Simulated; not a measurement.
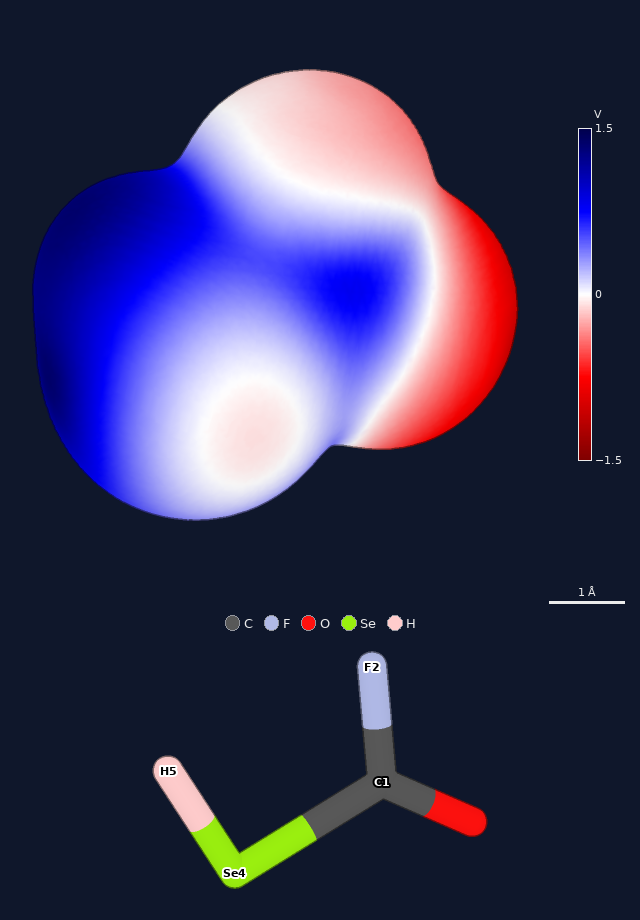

Figure. CHFOSe. The molecular electrostatic potential painted on the density surface at 0.001 e/bohr³, seen at a tilt; the colour scale runs from red (negative) to blue (positive). The bare structure is drawn below in the same view.

Geometry: B3LYP/6-31G*.

All numbers below come from isolated molecule in a Gaussian basis; Kohn-Sham density functional theory, functional PBE0.

```xyz
5

C     0.7496    1.8343   -0.2200
F     0.8112    1.4526    1.0719
O     0.1089    2.7618   -0.5906
Se    1.8162    0.6989   -1.3591
H     2.2856   -0.1734   -0.2597
```

Q: Describe the electrostatic potential map.

A: The most negative region (about −1.0 V) lies over O3, the most positive (about +1.3 V) over Se4 and H5. O3 is a likely acceptor of a hydrogen bond.

Q: What dipole moment does the calculation give?

A: Its dipole moment is 2.58 D.

The run behind this (5 atoms in its input) took 8.7 s of wall time on one thread of Arm Neoverse V1. The host was shared with other jobs. The program was a development build.
